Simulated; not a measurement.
# AgCl (001) on SrVO3(001): work function and capacitance, part 2 of 5

How does AgCl (001) on SrVO3(001) act as a gate dielectric or work-function layer?

Plane-wave DFT, PBEsol-D3(BJ), built-in PAW.

So far, work function, upper face (eV): step 2 (the bare metal) 4.34.

### Step 3. Film on the metal, relaxed, 17 atoms, units 1

System of this step: 1 unit of AgCl (001) on SrVO3(001). The cell holds 17 atoms: 3 Sr, 9 O, 3 V, 1 Ag and 1 Cl. Its edges and angles: a = 3.924 Å, b = 3.924 Å, c = 30.112 Å, α = 90.0°, β = 90.0°, γ = 90.0°. Regions: metal, 15 atoms (3 Sr, 9 O and 3 V); film, 2 atoms (1 Ag and 1 Cl). Vacuum lies along c.

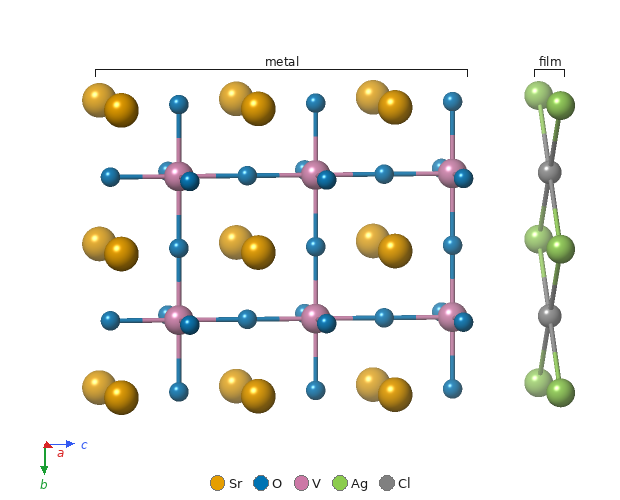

The cell of this step (strontium orange, oxygen blue, vanadium pink, silver green, chlorine grey). 1×2×1 cells are drawn. Some periodic images of atoms are drawn too.

The structure is relaxed first, because levels and dipoles at a surface follow the positions of the outer atoms.

input.yaml

```yaml
crystal:
  lattice:
    - [3.92444264, 0.0, 0.0]
    - [0.0, 3.92444264, 0.0]
    - [0.0, 0.0, 30.111889972]
  atoms:
    - { symbol: Sr, position: [0.0, 0.0, 0.2988852579] }
    - { symbol: O, position: [0.5, 0.5, 0.2988852579] }
    - { symbol: V, position: [0.5, 0.5, 0.3615474819] }
    - { symbol: O, position: [0.0, 0.5, 0.3615474819] }
    - { symbol: O, position: [0.5, 0.0, 0.3615474819] }
    - { symbol: Sr, position: [0.0, 0.0, 0.4242097059] }
    - { symbol: O, position: [0.5, 0.5, 0.4242097059] }
    - { symbol: V, position: [0.5, 0.5, 0.4868719299] }
    - { symbol: O, position: [0.0, 0.5, 0.4868719299] }
    - { symbol: O, position: [0.5, 0.0, 0.4868719299] }
    - { symbol: Sr, position: [0.0, 0.0, 0.5495341539] }
    - { symbol: O, position: [0.5, 0.5, 0.5495341539] }
    - { symbol: V, position: [0.5, 0.5, 0.6121963779] }
    - { symbol: O, position: [0.0, 0.5, 0.6121963779] }
    - { symbol: O, position: [0.5, 0.0, 0.6121963779] }
    - { symbol: Ag, position: [0.0, 0.0, 0.7011147421] }
    - { symbol: Cl, position: [0.5, 0.5, 0.7011147421] }
kpoints:
  mp_grid: { grid: [10, 10, 1] }
hamiltonian:
  xc: pbesol
  dispersion: d3bj
scf:
  occupations: { method: fermi_dirac, width: 0.1 }
  convergence: { dr2_threshold: 1.0e-09 }
efield:
  axis: 3
  dipole_correction: true
  ramp_position: 0.97
  ramp_width: 0.06
relax:
  f_tol: 0.01
  max_steps: 90
  constraints: [{ sites: [0, 1, 2, 3, 4] }]
output:
  write_potential: true
  write_density: true
  volumetric_format: npy
```

Launch:

```bash
$ dft run input.yaml --threads 4 --pin off --max-ram 12288MiB --backend cpu --events-out ev --progress --plain --runs-dir out
```

Numbers of over 12 decimals in the logs are rounded to 6 here.

What it wrote:

```text
[...]
Crystal: 17 atoms, lattice volume = 463.761 Å³
Basis set: ecut = 420 eV, 9149 PW (Γ), exchange–correlation on 54×54×432 points (8 copies of the dense FFT grid, shifted against one another)
Bands: 92, of which v1, the nominal top of the filled ones, is band 75 counted from 1 (74 counted from 0)
Symmetry: 8 space group operations
[...]
k-points: 21 of 100
[...]
SCF iter   1: F=—  HF=-32784.542832 eV  |F-HF|=—  |Δ(HF+E_count)|=         —  Δρ=1.58e-2  dr2=4.41e0  ethr=1.77e-3  p=-0.224 e·Å  D=-8.74e-2 V/Å  ΔV_dip=2.63 eV  dr2_dipole=1.34e0  V_vac-E_F(+/−)=4.38/1.75 eV  ⟨swp⟩=10.9  Hψ=10205  notcnv=0
[...]
SCF iter  14: F=-32784.344928 eV  HF=-32784.344928 eV  |F-HF|=1.80e-9  |Δ(HF+E_count)|=   4.26e-9  Δρ=2.11e-7  dr2=9.36e-10  ethr=1.00e-12  p=-0.196 e·Å  D=-7.63e-2 V/Å  ΔV_dip=2.30 eV  dr2_dipole=6.25e-11  V_vac-E_F(+/−)=3.78/1.48 eV  ⟨swp⟩=9.2  Hψ=12610  notcnv=0
[...]
SCF 1 converged in 14 iterations: F = -32784.344928 eV  dr2 = 9.36e-10
[...]
relax step   1: F+E_penalty+E_count = -32784.34492818 eV  Δ(F+E_penalty+E_count) = +0.000e0 eV  max|allowed force component| = 1.634e0 eV/Å  Δτ_max = 0.0000 Å  (14 SCF iters, accepted)
[...]
SCF iter  13: F=-32784.535602 eV  HF=-32784.535602 eV  |F-HF|=2.11e-10  |Δ(HF+E_count)|=  6.04e-10  Δρ=1.81e-7  dr2=2.93e-10  ethr=1.00e-12  p=-0.214 e·Å  D=-8.33e-2 V/Å  ΔV_dip=2.51 eV  dr2_dipole=5.20e-12  V_vac-E_F(+/−)=3.98/1.47 eV  ⟨swp⟩=8.9  Hψ=11921  notcnv=0
[...]
SCF 2 converged in 13 iterations: F = -32784.535602 eV  dr2 = 2.93e-10
relax step   2: F+E_penalty+E_count = -32784.53560210 eV  Δ(F+E_penalty+E_count) = -1.907e-1 eV  max|allowed force component| = 7.863e-1 eV/Å  Δτ_max = 0.1955 Å  (13 SCF iters, accepted)
SCF iter   1: F=—  HF=-32784.666553 eV  |F-HF|=—  |Δ(HF+E_count)|=         —  Δρ=2.94e-3  dr2=5.92e-2  ethr=1.70e-3  p=-0.214 e·Å  D=-8.33e-2 V/Å  ΔV_dip=2.51 eV  dr2_dipole=9.26e-3  V_vac-E_F(+/−)=3.97/1.46 eV  ⟨swp⟩=3.9  Hψ=3889  notcnv=0  defer=16
[...]
SCF iter  13: F=-32784.655695 eV  HF=-32784.655695 eV  |F-HF|=8.00e-11  |Δ(HF+E_count)|=  6.26e-10  Δρ=1.66e-7  dr2=3.83e-10  ethr=1.00e-12  p=-0.244 e·Å  D=-9.52e-2 V/Å  ΔV_dip=2.87 eV  dr2_dipole=5.29e-12  V_vac-E_F(+/−)=4.33/1.46 eV  ⟨swp⟩=8.8  Hψ=11856  notcnv=0
[...]
SCF 3 converged in 13 iterations: F = -32784.655695 eV  dr2 = 3.83e-10
relax step   3: F+E_penalty+E_count = -32784.65569513 eV  Δ(F+E_penalty+E_count) = -1.201e-1 eV  max|allowed force component| = 4.251e-1 eV/Å  Δτ_max = 0.1925 Å  (13 SCF iters, accepted)
[...]
relax step   4: F+E_penalty+E_count = -32784.74141693 eV  Δ(F+E_penalty+E_count) = -8.572e-2 eV  max|allowed force component| = 3.036e-1 eV/Å  Δτ_max = 0.1961 Å  (12 SCF iters, accepted)
[...]
relax step   5: F+E_penalty+E_count = -32784.80695265 eV  Δ(F+E_penalty+E_count) = -6.554e-2 eV  max|allowed force component| = 1.795e-1 eV/Å  Δτ_max = 0.1971 Å  (12 SCF iters, accepted)
[...]
relax step   6: F+E_penalty+E_count = -32784.83758576 eV  Δ(F+E_penalty+E_count) = -3.063e-2 eV  max|allowed force component| = 1.247e-1 eV/Å  Δτ_max = 0.1938 Å  (12 SCF iters, accepted)
[...]
relax step   7: F+E_penalty+E_count = -32784.83877418 eV  Δ(F+E_penalty+E_count) = -1.188e-3 eV  max|allowed force component| = 1.241e-1 eV/Å  Δτ_max = 0.0489 Å  (12 SCF iters, accepted)
[...]
relax step   8: F+E_penalty+E_count = -32784.84099507 eV  Δ(F+E_penalty+E_count) = -2.221e-3 eV  max|allowed force component| = 2.375e-2 eV/Å  Δτ_max = 0.0162 Å  (11 SCF iters, accepted)
[...]
relax step   9: F+E_penalty+E_count = -32784.84103406 eV  Δ(F+E_penalty+E_count) = -3.899e-5 eV  max|allowed force component| = 1.217e-2 eV/Å  Δτ_max = 0.0037 Å  (8 SCF iters, accepted)
SCF iter   1: F=—  HF=-32784.841008 eV  |F-HF|=—  |Δ(HF+E_count)|=         —  Δρ=6.86e-5  dr2=8.21e-5  ethr=6.45e-7  p=-0.303 e·Å  D=-1.18e-1 V/Å  ΔV_dip=3.56 eV  dr2_dipole=2.11e-5  V_vac-E_F(+/−)=4.98/1.42 eV  ⟨swp⟩=1.7  Hψ=2621  notcnv=0  defer=24
[...]
SCF iter   6: F=-32784.841044 eV  HF=-32784.841044 eV  |F-HF|=2.43e-9  |Δ(HF+E_count)|=   2.52e-8  Δρ=2.15e-7  dr2=2.19e-10  ethr=1.00e-12  p=-0.303 e·Å  D=-1.18e-1 V/Å  ΔV_dip=3.56 eV  dr2_dipole=2.20e-12  V_vac-E_F(+/−)=4.98/1.42 eV  ⟨swp⟩=10.0  Hψ=13410  notcnv=0
[...]
SCF 10 converged in 6 iterations: F = -32784.841044 eV  dr2 = 2.19e-10
relax step  10: F+E_penalty+E_count = -32784.84104368 eV  Δ(F+E_penalty+E_count) = -9.616e-6 eV  max|allowed force component| = 2.184e-3 eV/Å  Δτ_max = 0.0011 Å  (6 SCF iters, accepted)
NSCF: frozen V_eff on 21 k-points
[...]
SCF converged after 6 iterations
Free energy (F): -32784.841044 eV
[...]
Internal energy: -32784.657541 eV  (E = F + TS)
E sigma→0 (E₀):  -32784.749292 eV
Entropy (-TS):   -0.183503 eV (-10.794 meV/atom)
Fermi energy:    3.653880 eV
Dipole field:    D = -0.118147 V/Å  (p = -0.302801 e·Å, saw-weighted, corrected)
Work function:   Φ+ = 4.9824 eV   Φ− = 1.4245 eV
[...]
--- Forces (eV/Å), atoms counted from 1 ---
  atom   1  Sr    -0.00000000     0.00000000     1.65976410
  atom   2  O     -0.00000000     0.00000000    -0.72886590
  atom   3  V      0.00000000     0.00000000    -0.41367140
  atom   4  O     -0.00000000     0.00000000    -0.25875419
  atom   5  O     -0.00000000     0.00000000    -0.25875419
  atom   6  Sr     0.00000000     0.00000000    -0.00011110
  atom   7  O     -0.00000000     0.00000000    -0.00030446
  atom   8  V      0.00000000     0.00000000    -0.00090003
  atom   9  O      0.00000000     0.00000000     0.00017504
  atom  10  O     -0.00000000     0.00000000     0.00017504
  atom  11  Sr     0.00000000     0.00000000    -0.00020116
  atom  12  O     -0.00000000     0.00000000     0.00218435
  atom  13  V      0.00000000     0.00000000     0.00061642
  atom  14  O     -0.00000000     0.00000000    -0.00009049
  atom  15  O     -0.00000000     0.00000000    -0.00009049
  atom  16  Ag     0.00000000     0.00000000    -0.00020163
  atom  17  Cl    -0.00000000     0.00000000    -0.00092325
  max |Σ_I F_I| component: 4.67e-5 eV/Å
--- Band table (eV; the first three rows and the last of 21) ---
  k-point 0: bands = [... 71 lower, 1.5180, 1.5180, 2.6506, 2.8112, 2.9314, 3.0640, 3.0640, 3.7517, ... 13 higher]
  k-point 1: bands = [... 71 lower, 1.4940, 1.5597, 2.8841, 3.0339, 3.0641, 3.1613, 3.1854, 3.8002, ... 13 higher]
  k-point 2: bands = [... 71 lower, 1.5745, 1.6574, 3.0599, 3.3822, 3.5317, 3.5406, 3.6229, 3.8864, ... 13 higher]
  k-point 20: bands = [... 71 lower, 1.8320, 1.9424, 4.5114, 4.5114, 4.7123, 4.7123, 4.7753, 4.8562, ... 13 higher]
--- Relaxed structure (10 steps of the walk, 10 accepted, 0 SCFs on fresh bases) ---
  F+E_penalty+E_count = -32784.84104368 eV   max|allowed force component| = 2.184e-3 eV/Å
  atoms:
    - { symbol: Sr, position: [0.0, 0.0, 0.298885] }
    - { symbol: O, position: [0.500000, 0.500000, 0.298885] }
    - { symbol: V, position: [0.500000, 0.500000, 0.3615474819] }
    - { symbol: O, position: [0.0, 0.500000, 0.3615474819] }
    - { symbol: O, position: [0.500000, 0.0, 0.3615474819] }
    - { symbol: Sr, position: [0, 0.0, 0.424064] }
    - { symbol: O, position: [0.500000, 0.500000, 0.422551] }
    - { symbol: V, position: [0.500000, 0.500000, 0.484765] }
    - { symbol: O, position: [0, 0.500000, 0.484455] }
    - { symbol: O, position: [0.500000, 0.0, 0.484455] }
    - { symbol: Sr, position: [0, 0.0, 0.547996] }
    - { symbol: O, position: [0.500000, 0.500000, 0.546116] }
    - { symbol: V, position: [0.500000, 0.500000, 0.605861] }
    - { symbol: O, position: [0, 0.500000, 0.606370] }
    - { symbol: O, position: [0.500000, 0.0, 0.606370] }
    - { symbol: Ag, position: [0, 0.0, 0.667980] }
    - { symbol: Cl, position: [0.500000, 0.500000, 0.687911] }
```

The job ended after 4.5 min (4 threads of Arm Neoverse V2, shared host; peak memory 1.5 GiB).

The steps of the relaxation:

```csv
step,energy less that of the first step (eV),largest force component (eV/Å)
1,0.0000,1.6342
2,-0.1907,0.7863
3,-0.3108,0.4251
4,-0.3965,0.3036
5,-0.4620,0.1795
6,-0.4927,0.1247
7,-0.4938,0.1241
8,-0.4961,0.0237
9,-0.4961,0.0122
10,-0.4961,0.0022
```

The run keeps the 8 symmetry operations that it works with, so distortions that break them were not tested.

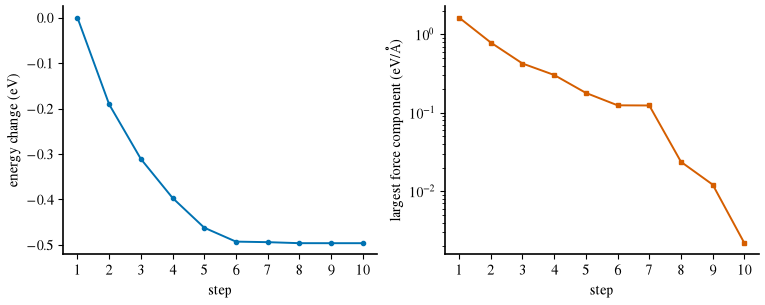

Energy and largest force along the relaxation.

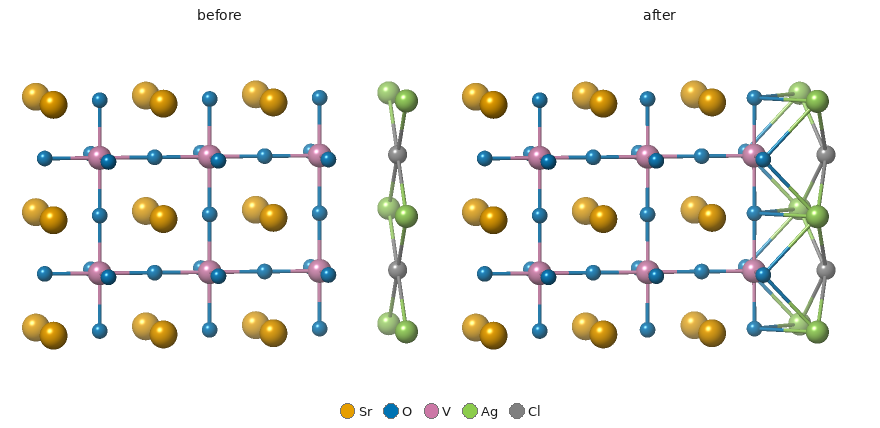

Before and after, at one scale.

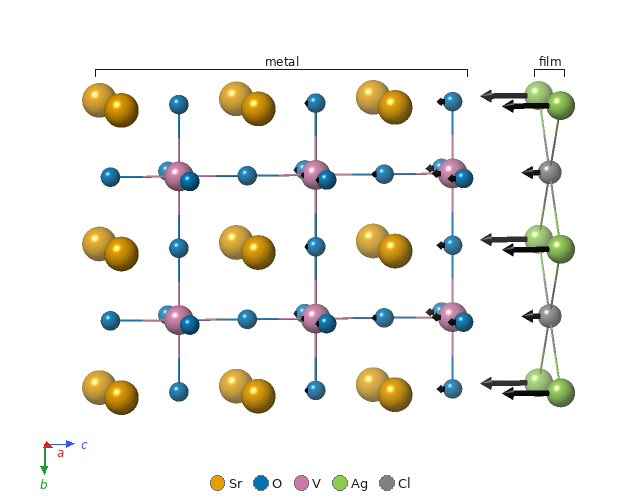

Displacements in the relaxation, exaggerated; the longest in the cell stands for 1.00 Å. 1×2×1 cells are drawn. Some periodic images of atoms are drawn too.

The atoms that moved most (Å):

```csv
atom,dx,dy,dz,length
Ag16,0.000,0.000,-0.998,0.998
Cl17,0.000,0.000,-0.398,0.398
V13,0.000,0.000,-0.191,0.191
O14,0.000,0.000,-0.175,0.175
O15,0.000,0.000,-0.175,0.175
O12,0.000,0.000,-0.103,0.103
O10,0.000,0.000,-0.073,0.073
O9,0.000,0.000,-0.073,0.073
```

Final coordinates:

```cif
data_structure
_symmetry_space_group_name_H-M 'P 1'
_symmetry_Int_Tables_number 1
_cell_length_a 3.9244
_cell_length_b 3.9244
_cell_length_c 30.1119
_cell_angle_alpha 90.000
_cell_angle_beta 90.000
_cell_angle_gamma 90.000
_cell_volume 463.76
loop_
_atom_site_label
_atom_site_type_symbol
_atom_site_fract_x
_atom_site_fract_y
_atom_site_fract_z
_atom_site_occupancy
Sr1 Sr 0.00000 0.00000 0.29889 1
O2 O 0.50000 0.50000 0.29889 1
V3 V 0.50000 0.50000 0.36155 1
O4 O 0.00000 0.50000 0.36155 1
O5 O 0.50000 0.00000 0.36155 1
Sr6 Sr 0.00000 0.00000 0.42406 1
O7 O 0.50000 0.50000 0.42255 1
V8 V 0.50000 0.50000 0.48477 1
O9 O 0.00000 0.50000 0.48445 1
O10 O 0.50000 0.00000 0.48445 1
Sr11 Sr 0.00000 0.00000 0.54800 1
O12 O 0.50000 0.50000 0.54612 1
V13 V 0.50000 0.50000 0.60586 1
O14 O 0.00000 0.50000 0.60637 1
O15 O 0.50000 0.00000 0.60637 1
Ag16 Ag 0.00000 0.00000 0.66798 1
Cl17 Cl 0.50000 0.50000 0.68791 1
```

This step gave:

```
energy at zero smearing        : -32784.7493 eV
work function, upper face      : 4.982 eV
work function, lower face      : 1.424 eV
dipole along the normal        : -0.3028 e·Å
step between the vacuum levels : 3.558 eV
```

Running mean over 3.774 and then 2.775 Å of the planar mean; the ramp of the sawtooth is left out. Table of electron's electrostatic potential energy less the Fermi level by z:

```csv
z (Å),electron's electrostatic potential energy less the Fermi level (eV)
4,1.38
6,0.515
8,-3.96
10,-7.66
12,-8.18
14,-8.16
16,-8.19
18,-7.08
20,-3.64
22,1.46
24,4.74
26,4.98
```

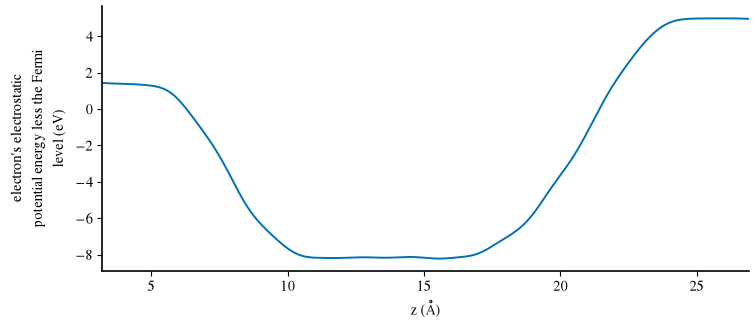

Electron's electrostatic potential energy less the Fermi level against z.

The relaxation took 10 steps and lowered the energy by 0.50 eV; the largest force on the free atoms ends at 0.0022 eV/Å.

The work function is now 4.98 eV, +0.64 eV from the bare metal.

### Step 4. Single point, 17 atoms, units 1, field 0.1 V/Å

A sawtooth potential applies the field, turning back in the middle of the vacuum. With the dipole correction the typed value is the field outside the slab. The induced dipole is small, so the SCF threshold is tight.

input.yaml

```yaml
crystal:
  lattice:
    - [3.92444264, 0.0, 0.0]
    - [0.0, 3.92444264, 0.0]
    - [0.0, 0.0, 30.111889972]
  atoms:
    - { symbol: Sr, position: [0.0, 0.0, 0.2988852579] }
    - { symbol: O, position: [0.5, 0.5, 0.2988852579] }
    - { symbol: V, position: [0.5, 0.5, 0.3615474819] }
    - { symbol: O, position: [0.0, 0.5, 0.3615474819] }
    - { symbol: O, position: [0.5, 0.0, 0.3615474819] }
    - { symbol: Sr, position: [0.0, 0.0, 0.4240642044] }
    - { symbol: O, position: [0.5, 0.5, 0.4225513823] }
    - { symbol: V, position: [0.5, 0.5, 0.4847653754] }
    - { symbol: O, position: [0.0, 0.5, 0.4844546335] }
    - { symbol: O, position: [0.5, 0.0, 0.4844546335] }
    - { symbol: Sr, position: [0.0, 0.0, 0.5479964988] }
    - { symbol: O, position: [0.5, 0.5, 0.5461156355] }
    - { symbol: V, position: [0.5, 0.5, 0.6058608949] }
    - { symbol: O, position: [0.0, 0.5, 0.6063698973] }
    - { symbol: O, position: [0.5, 0.0, 0.6063698973] }
    - { symbol: Ag, position: [0.0, 0.0, 0.6679802041] }
    - { symbol: Cl, position: [0.5, 0.5, 0.6879111832] }
kpoints:
  mp_grid: { grid: [10, 10, 1] }
hamiltonian:
  xc: pbesol
  dispersion: d3bj
scf:
  occupations: { method: fermi_dirac, width: 0.1 }
  convergence: { dr2_threshold: 1.0e-10 }
efield:
  axis: 3
  dipole_correction: true
  ramp_position: 0.9443
  ramp_width: 0.0673
  amplitude: 0.1
output:
  write_potential: true
  write_density: true
  volumetric_format: npy
```

What it wrote:

```text
[...]
Crystal: 17 atoms, lattice volume = 463.761 Å³
Basis set: ecut = 420 eV, 9149 PW (Γ)
Bands: 92, of which v1, the nominal top of the filled ones, is band 75 counted from 1 (74 counted from 0)
Symmetry: 8 space group operations
[...]
k-points: 21 of 100
[...]
SCF iter   1: F=—  HF=-32803.066495 eV  |F-HF|=—  |Δ(HF+E_count)|=         —  Δρ=1.16e-1  dr2=1.19e2  ethr=3.10e-3  p=0.123 e·Å  D=4.79e-2 V/Å  ΔV_dip=-1.44 eV  dr2_dipole=1.27e1  V_vac-E_F(+/−)=7.71/6.42 eV  ⟨swp⟩=10.4  Hψ=10104  notcnv=0  defer=3
[...]
SCF iter  33: F=-32784.819504 eV  HF=-32784.819504 eV  |F-HF|=4.37e-10  |Δ(HF+E_count)|=  1.67e-10  Δρ=8.75e-8  dr2=7.64e-11  ethr=1.00e-12  p=-0.149 e·Å  D=-5.82e-2 V/Å  ΔV_dip=1.75 eV  dr2_dipole=1.80e-12  V_vac-E_F(+/−)=5.64/1.15 eV  ⟨swp⟩=18.7  Hψ=12674  notcnv=0
[...]
SCF 1 converged in 33 iterations: F = -32784.819504 eV  dr2 = 7.64e-11
[...]
SCF converged after 33 iterations
Free energy (F): -32784.819504 eV
[...]
Internal energy: -32784.634416 eV  (E = F + TS)
E sigma→0 (E₀):  -32784.726960 eV
Entropy (-TS):   -0.185088 eV (-10.888 meV/atom)
Fermi energy:    3.620250 eV
Dipole field:    D = -0.058187 V/Å  (p = -0.149129 e·Å, saw-weighted, corrected)
Work function:   not extracted (applied field tilts the vacuum); planar V_es + V_field profile in the machine report
[...]
--- Band table (eV; the first three rows and the last of 21) ---
  k-point 0: bands = [... 71 lower, 1.5071, 1.5071, 2.6186, 2.7785, 2.8997, 3.0356, 3.0356, 3.6519, ... 13 higher]
  k-point 1: bands = [... 71 lower, 1.4883, 1.5542, 2.8524, 3.0024, 3.0340, 3.1305, 3.1564, 3.7208, ... 13 higher]
  k-point 2: bands = [... 71 lower, 1.5734, 1.6597, 3.0310, 3.3508, 3.4989, 3.5107, 3.5920, 3.8575, ... 13 higher]
  k-point 20: bands = [... 71 lower, 1.8213, 1.9211, 4.4802, 4.4802, 4.6820, 4.6820, 4.7438, 4.8310, ... 13 higher]
```

It took 2.3 min on 4 threads; peak memory 1.7 GiB.

Reading the cycles: dr2 is the Hartree energy of the density residual (eV), the measure of convergence; HF is the Harris–Foulkes estimate of the energy, which meets the free energy F at convergence.

Numbers from this step:

| Item | Value |
| --- | --- |
| energy at zero smearing | -32784.7270 eV |
| dipole along the normal | -0.1491 e·Å |

The dipole is -0.149 e·Å.

(Part 2 of 5 ends here.)

[Logs are printed without paths, hosts, clocks, repeated set-up lines and the standing remarks that a program may print on its own settings, such as how far it seeks lower states.]

[Hosts, paths, dates, database ids (printed as entryN), source tags and the programs' standing remarks are cut or masked in the printed files.]

[Maps of the electrostatic potential energy from the program leave out the sawtooth potential of an applied field or a dipole correction, so their vacuum need not be flat; planar profiles and work functions include it.]
